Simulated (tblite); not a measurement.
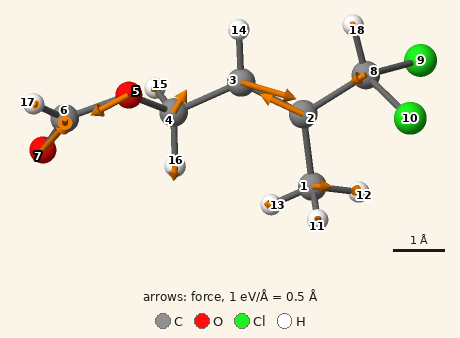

Starting geometry of C6H8Cl2O2 with the computed forces as orange arrows. A ball-and-stick model, seen at a tilt.

Theory: GFN2-xTB geometry optimisation, gas phase in tblite. 

What follows when this structure is relaxed?

It isn't relaxed: the largest force vector, on C3, is 2.29 eV/Å. The final displacements have little in common with the starting forces (cosine between the two patterns 0.12). The largest move after the best rigid fit is that of H17, 1.05 Å. By element the largest moves are H 1.05 Å, O 0.68 Å, C 0.34 Å, Cl 0.31 Å. Among the contacts that change: C2–C3 1.372 → 1.330 Å, O5–C6 1.354 → 1.321 Å, C4–H16 1.073 → 1.098 Å, C2–C8 1.516 → 1.492 Å. Among the angles between lasting bonds that change: C2–C3–C4 127.6° → 124.0°, C4–O5–C6 113.2° → 116.7°, C3–C4–H15 108.0° → 111.2°. Among other motions, groups turn about C3–C4 by about 55°, C1–C2 by about 30°. After 128 geometry steps the energy has fallen by 0.205 eV.

Time and hardware: a run of the GFN2-xTB geometry optimisation behind this (18 atoms in its input) took 2.4 s of wall time on one thread of Intel Xeon, with a peak memory of 0.18 GiB. The host was shared, so the time is rough.
